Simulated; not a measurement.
# States layer by layer in 1T-HfSSe monolayer

The density of states of 1T-HfSSe monolayer, projected onto the atoms of each layer (PBE-D3(BJ), 48 × 48 k-points in the plane). Symbols along the top name the layers, the dashed line is the valence edge. The brightest or darkest 1 % of values share one colour.

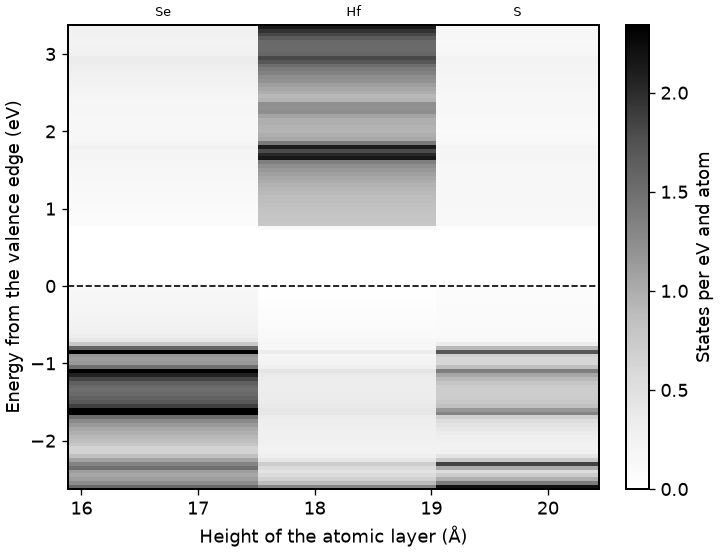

On this mesh of k-points the gap is 0.73 eV, and no layer has states in it. In the top 1 eV of the valence band the Se layer at 16.7 Å has the most states per atom (0.56 per eV), in the lowest 1 eV of the conduction band the Hf layer at 18.3 Å (0.98). Spin–orbit coupling is left out. Whether such a sheet can be made isn't tested here.

Values given without a source come from calculations.

The run (SCF, bands and DOS, PBE-D3(BJ), HfSeS, 3 atoms, k-mesh 48×48×1, cutoff 420 eV) took 2 min on 4 threads of Arm Neoverse V1, shared host.
